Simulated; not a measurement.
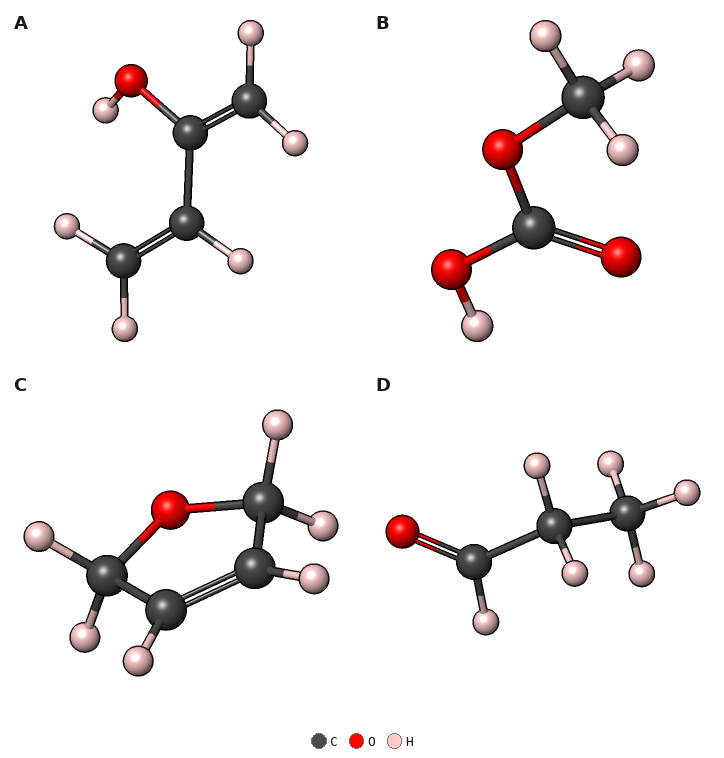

```sh
dft run in.yaml --threads 4 --pin off --events-out ev --progress --plain --max-ram 10444MiB
```

```yaml
crystal:
  periodic: [false, false, false]
  atoms:
    - {symbol: C, position_ang: [-0.358082, -0.564408, -1.217397]}
    - {symbol: O, position_ang: [0.035471, 0.582964, -0.470695]}
    - {symbol: C, position_ang: [0.254043, 0.355527, 0.814938]}
    - {symbol: O, position_ang: [0.150822, -0.699722, 1.379118]}
    - {symbol: O, position_ang: [0.612956, 1.504049, 1.393760]}
    - {symbol: H, position_ang: [-0.499308, -0.215185, -2.237403]}
    - {symbol: H, position_ang: [0.417376, -1.330221, -1.180177]}
    - {symbol: H, position_ang: [-1.287057, -0.977856, -0.823428]}
    - {symbol: H, position_ang: [0.762279, 1.298553, 2.324184]}
basis:
  gaussian: {orbitals: def2-TZVPP}
hamiltonian: {xc: r2scan, dispersion: d4}
output: {forces: true, orbitals: {seedname: orbitals}}
```

**Which panel shows the molecule in this file?**

B. The file holds C2H4O3, `COC(=O)O`.

Run times: 4 timed runs behind this (inputs of 9 to 11 atoms) took 1.9 to 10 s of wall time each, on 4 threads of various AMD EPYC, Arm Neoverse and Intel Xeon processors. The hosts were shared, and the program was a development build.
